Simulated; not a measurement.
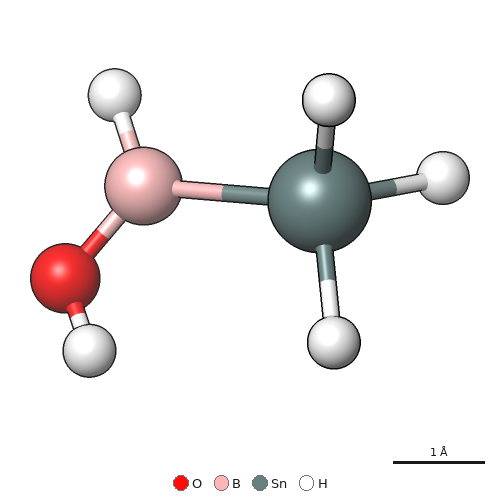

Source: calculation with the program.

What does the picture show?

The molecule is BH₅OSn. Its SMILES string is `O[BH][SnH3]`. Among its groups: B–H bond. The point group is Cs. Coordination: 1 O bent; 1 B trigonal planar; 1 Sn tetrahedral.

Cost: the PBE0-D4/def2-TZVP relaxation behind this (8 atoms in its input) needed 58 s (wall time) on 2 threads of Arm Neoverse V2. The host was shared with other jobs. The program was a development build.
